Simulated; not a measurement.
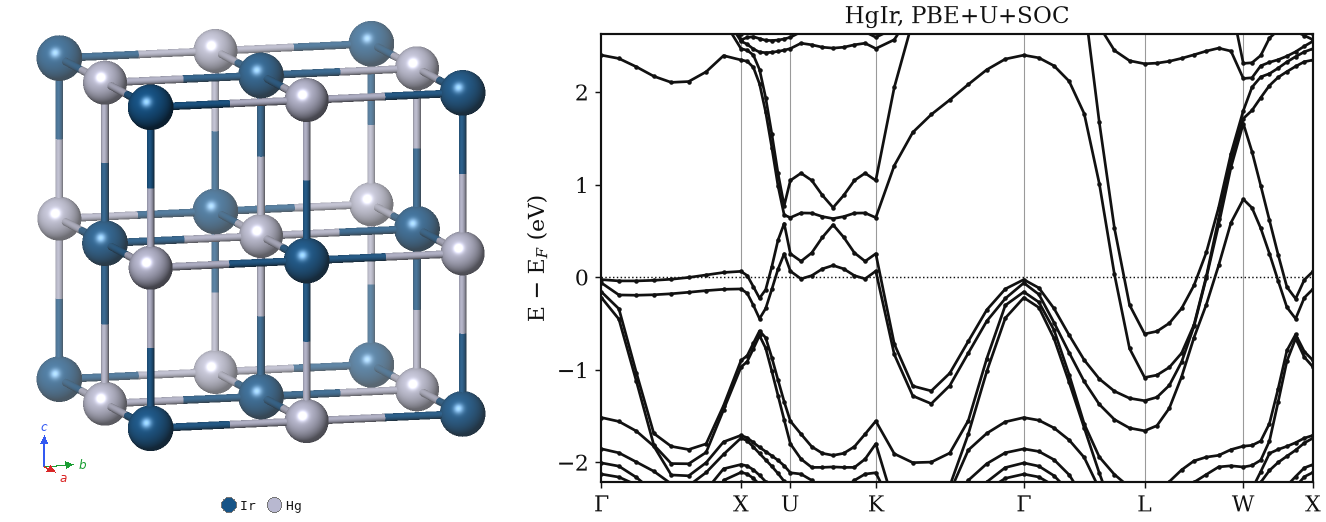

Band structure, beside the structure. Energies are counted from the Fermi level. The path runs straight from each named point to the next.

The input:

```
crystal:
  lattice:
    - [0.0, 2.74236917, 2.74236917]
    - [2.74236917, 0.0, 2.74236917]
    - [2.74236917, 2.74236917, 0.0]
  atoms:
    - { symbol: Ir, position: [0.0, 0.0, 0.0], spin: 1, spin_axis: [0.0, 0.70711, 0.70711] }
    - { symbol: Hg, position: [0.5, 0.5, 0.5] }
kpoints:
  mp_grid: { grid: [7, 7, 7], shift: [0, 0, 0] }
  band_path:
    path:
      - [0.0, 0.0, 0.0]
      - [0.5, 0.0, 0.5]
      - [0.625, 0.25, 0.625]
      - [0.375, 0.375, 0.75]
      - [0.0, 0.0, 0.0]
      - [0.5, 0.5, 0.5]
      - [0.5, 0.25, 0.75]
      - [0.5, 0.0, 0.5]
    npoints: 8
magnetization:
  noncollinear: true
  spin_orbit: true
scf:
  occupations: { method: fermi_dirac }
  lower_state_search: "off"
  max_iter: 200
hamiltonian:
  pseudopotentials: { kind: paw_fr }
  xc: pbe
  hubbard:
    projectors: all-electron-ortho-atomic
    sites: [{ species: Ir, l: d, u_eff: 3.92 }]
basis:
  ecutwfc: 420
  fft_grid_basis: typed
output:
  forces: true
  stress: true
  eigenvalues: true
  bader: true
  populations: true
  elf: true
  write_potential: true
  volumetric_format: npy
  dos:
    e_range: [-12, 8]
    de: 0.05
    projected: { site_lists: { Hg: [Hg], Ir: [Ir] } }
    method: { smearing: { sigma: 0.1, scheme: gaussian } }
checkpoint:
  read: saved_state
```

Q: Does this material conduct, going by its bands?

A: A metal: 4 spinor bands cross the Fermi level along this path.

Q: Which levels at X lie nearest to the Fermi level?

A: At X the nearest levels lie 0.13 eV below and 0.06 eV above the Fermi level.

The run is magnetic, with a net spin moment of 0.3 μB a cell, so time reversal doesn't pair the spinor levels. The structure was built from a prototype or by substitution, so it need not be a known phase.

The run behind this (2 atoms in its input) took 82 s of wall time on 2 threads (processor not recorded). The program was a development build.
